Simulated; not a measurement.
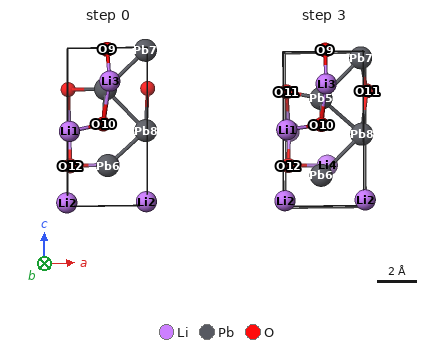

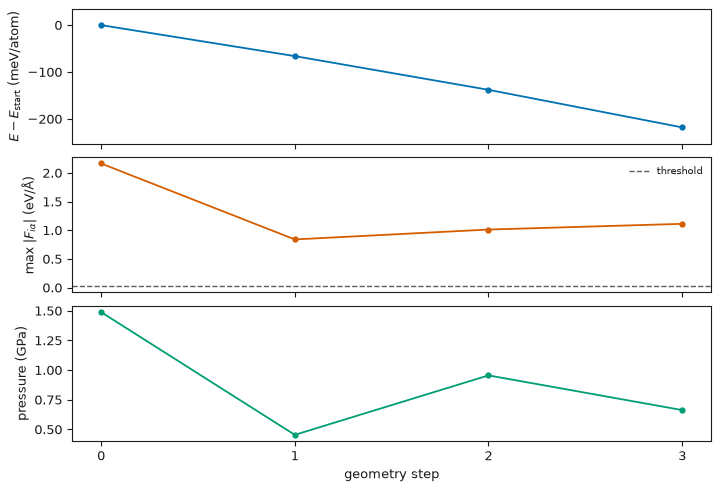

First and last geometry of a relaxation of crystalline LiPbO (a generated structure, set up in P1) (coarse preliminary run), with the history of the run. The picture is a ball-and-stick view of the cell of the calculation, seen along the b axis.

Level of theory: DFT PBE, scalar-relativistic, plane waves, PAW. Settings: plane-wave cutoff 420 eV; k-point mesh 6 × 4 × 4; occupations gaussian; smearing width 0.2 eV; no spin polarisation; cell and atoms relaxed; force threshold 0.025 eV/Å; at most 60 steps.

### Read the history and describe the run.

The run was cut off at its time limit before the relaxation converged, so the last structure is only a point on the way. The atom that moves furthest relative to the cell is Pb6 (0.53 Å along [−1 −1 −1]). Largest moves by element: Pb 0.53 Å, Li 0.26 Å, O 0.22 Å. Cell: a 4.145 → 4.182 Å (+0.9 %), b 6.013 → 6.084 Å (+1.2 %), c 8.238 → 8.061 Å (−2.2 %), α 92.3° → 94.1°, β 89.2° → 89.7°, γ 88.4° → 86.2°. Volume −0.5 %. Some distances before and after: Li2–Pb7 2.594 → 3.276 Å, Pb5–O10 2.778 → 2.216 Å, Pb6–O9 2.936 → 2.378 Å, Pb7–O11 2.877 → 2.458 Å. New bonds form: Pb6–O9 (2.94 → 2.38 Å). Bond angles that change, for instance: Pb7–Pb5–Pb8 175.2° → 152.6°, Pb5–Pb7–Pb6 177.8° → 155.5°, Pb7–Pb6–Pb8 174.2° → 152.3°. The space group stays P1 (No. 1). The energy falls by 218 meV per atom in 3 geometry steps. Largest force component: 2.2 eV/Å at the start, 1.1 eV/Å at the end. Pressure: 1.49 GPa at the start and 0.66 GPa at the end. The run took 4.9 min on 1 thread of Arm Neoverse V2, on a shared host, peak memory 0.7 GiB.
